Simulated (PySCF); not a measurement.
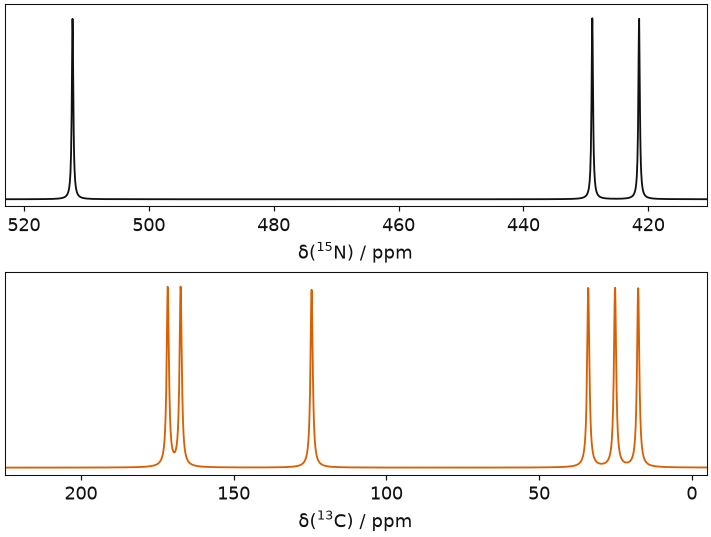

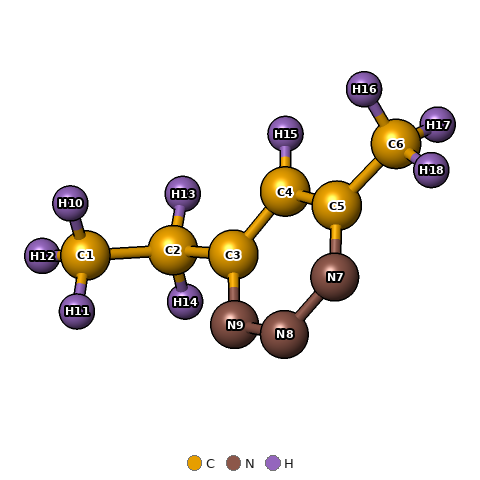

Spectrum and numbered structure of C₆H₉N₃, SMILES CCc1cc(C)nnn1. GIAO shifts, PBE0/pcSseg-1 (IEF-PCM methanol) in PySCF 2.14.0, at a PBE0-D3(BJ)/def2-SVP geometry (no frequency check), against NH₃ for ¹⁵N and TMS for ¹³C computed at the same level (¹⁵N: a single molecule, while the usual scales start at liquid NH₃ or nitromethane; multiply bonded nitrogen can come out tens of ppm too deshielded). fully decoupled, line heights follow the number of nuclei, widths are arbitrary (no quadrupolar broadening); values of one conformer, averaged over nuclei that symmetry, rotation about single bonds or inversion at nitrogen exchange, these motions taken as fast; other conformers aren't averaged in.

Question: Which atoms give which ¹⁵N line?

Answer:
```
δ (ppm)  nuclei  atoms
  512.2       1     N8
  429.0       1     N9
  421.5       1     N7
```

Question: Which atoms give which ¹³C line?

Answer:
| δ (ppm) | nuclei | atoms |
| --- | --- | --- |
| 171.6 | 1 | C3 |
| 167.4 | 1 | C5 |
| 124.5 | 1 | C4 |
| 33.9 | 1 | C2 |
| 25.1 | 1 | C6 |
| 17.6 | 1 | C1 |

Cost: the PBE0/pcSseg-1 NMR shielding run behind this (18 atoms in its input) took 30 s of wall time on one thread of AMD EPYC 7R43, with a peak memory of 1.2 GiB. The host was shared, so the time is rough.
